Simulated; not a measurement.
```xyz
12

Al    0.0299   -0.2213   -0.5763
H     1.0336   -0.3003   -1.8292
C     0.5126   -0.9579    1.1860
N    -1.7081   -0.2126   -0.9853
H     1.3544    1.9249   -0.7565
O     0.6053    1.7223   -0.1845
H     1.5634   -0.7922    1.4494
H    -0.0977   -0.5404    1.9961
H     0.3559   -2.0410    1.2131
H    -2.4571   -0.3827   -0.3349
H    -2.0836   -0.0490   -1.9045
H     0.8916    1.8502    0.7265
```

The reactant side of a reaction path; geometry: PBE0-D4/def2-TZVP.

The calculation used RKS PBE0-D4/def2-TZVPP.

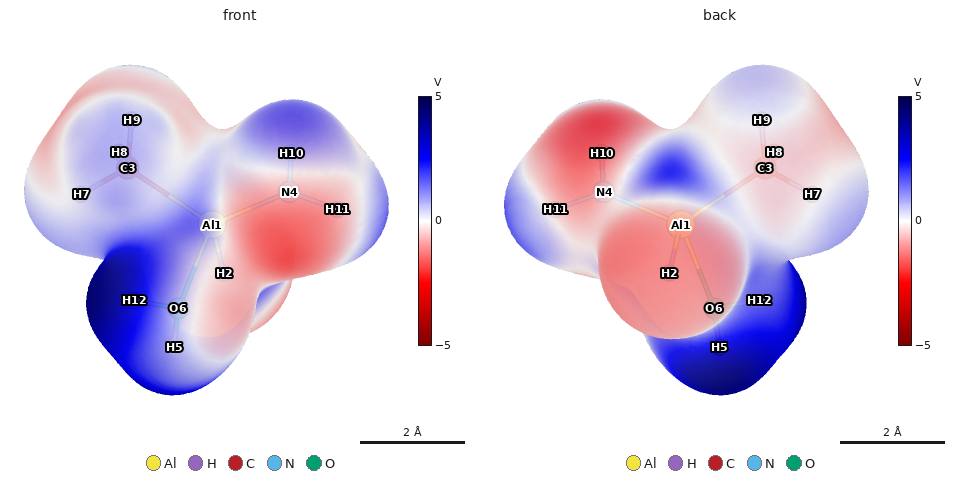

CH8AlNO. The molecular electrostatic potential painted on the density surface at 0.004 e/bohr³, seen from the front and from behind; red is negative and blue positive.

Question: Describe the electrostatic potential map.

Answer: The most negative region (about −1.8 V, or −42 kcal/mol for a unit charge) lies over N4, the most positive (about +4.5 V, or +104 kcal/mol for a unit charge) over H5 and H12. N4 is a likely acceptor of a hydrogen bond.

Time and hardware: the PBE0-D4/def2-TZVPP run behind this (12 atoms in its input) took 3.9 s (wall time) on 4 threads of Arm Neoverse N1. Launch command: `dft run in.yaml --threads 4 --pin off --events-out ev --progress --plain --max-ram 9574MiB`. The host was shared with other jobs. The program was a development build.
